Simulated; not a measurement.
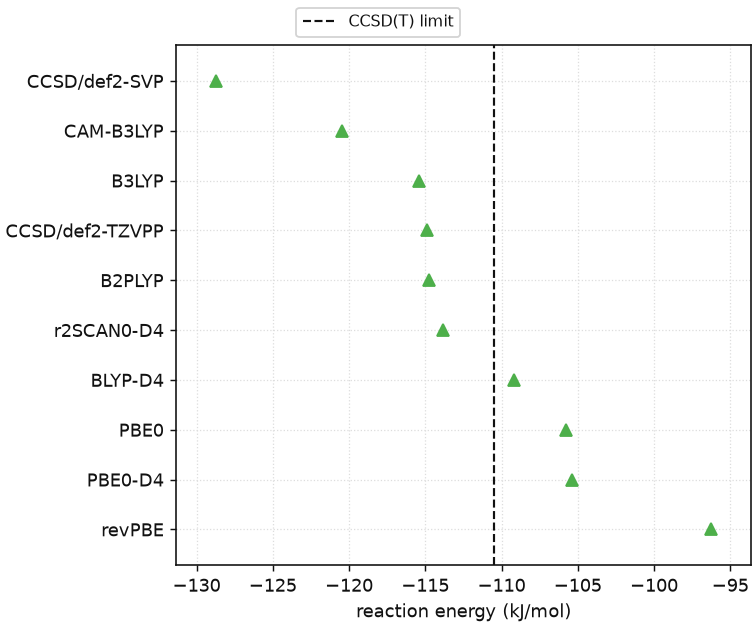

Electronic reaction energy of BAsH₃F (FB[AsH2]) + BH₃O (BO) → B₂H₃OF (BOBF) + AsH₃ ([AsH3]) (SMILES in brackets) at several levels (functionals in def2-TZVPP unless a basis is named), isolated molecules at PBE0-D4 triple-zeta geometries, minima by their frequencies, no zero-point or thermal terms. The line is frozen-core CCSD(T) at the basis limit (MP2 extrapolated from triple and quadruple zeta, plus CCSD(T) less MP2 in a smaller set). B2PLYP holds a correlation term that converges slowly with the basis, so part of the distance to the limit is basis error. No dispersion term is added to CAM-B3LYP, B3LYP, B2PLYP, PBE0 and revPBE. The distance of CCSD/def2-SVP and CCSD/def2-TZVPP to the limit includes basis error.

What do zero-point energy and temperature add?

Zero-point change −7.0 kJ/mol; at 298.15 K and 1 bar the CCSD(T) limit plus thermal terms gives an enthalpy of reaction of −116.8 and a free energy of −113.6 kJ/mol (harmonic PBE0-D4 modes, ideal gas).

Give the values.

| level | kJ/mol | less CCSD(T) limit |
| --- | --- | --- |
| CCSD/def2-SVP | −128.7 | −18.3 |
| CAM-B3LYP | −120.4 | −10.0 |
| B3LYP | −115.4 | −4.9 |
| CCSD/def2-TZVPP | −114.9 | −4.4 |
| B2PLYP | −114.8 | −4.3 |
| r2SCAN0-D4 | −113.8 | −3.4 |
| BLYP-D4 | −109.2 | 1.3 |
| PBE0 | −105.8 | 4.7 |
| PBE0-D4 | −105.4 | 5.1 |
| revPBE | −96.2 | 14.2 |
| CCSD(T) limit | −110.5 | 0.0 |

Note: no scalar relativity up to krypton; outer-core shells are correlated without core-valence functions, which makes the correlated values less sure; one conformer of each flexible molecule.
